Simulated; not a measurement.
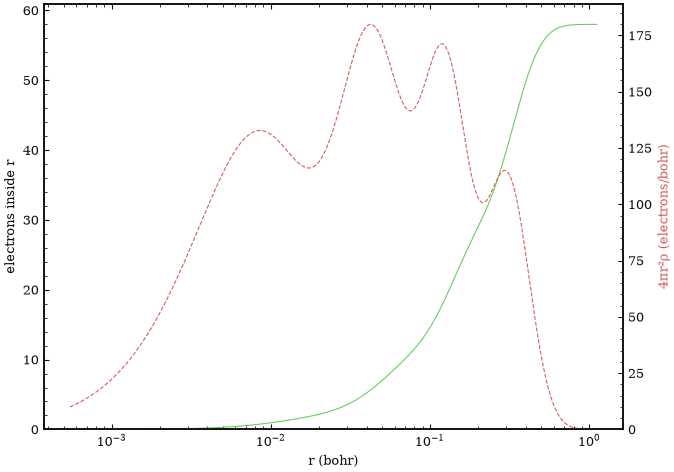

The U³⁴⁺ ion; electrons: [Kr] 4d10 4f12 (high spin). All numbers are computed, not measured: scalar-relativistic Kohn-Sham, PBE, spin-polarised, spherical densities, point nucleus (the in-house radial solver).

```
Z 92
configuration [Kr] 4d10 4f12
relativity scalar-relativistic
functional pbe,pbe
spin polarised
nucleus point
c 137.035999084
```

The plot shows the number of electrons inside radius r (solid) and the radial density 4πr²ρ (dashed).

**What does the plot show?**

The count levels off at 58 electrons. Half of them lie within 0.201 bohr, 90 % within 0.436 bohr and 99 % within 0.631 bohr. The radial density has minima at 0.0173, 0.0755 and 0.215 bohr, where the count stands at 1.8, 10.9 and 30.4; these part the shells that the density resolves.

Timing: the run behind this took 0.24 s on one thread (processor not recorded).
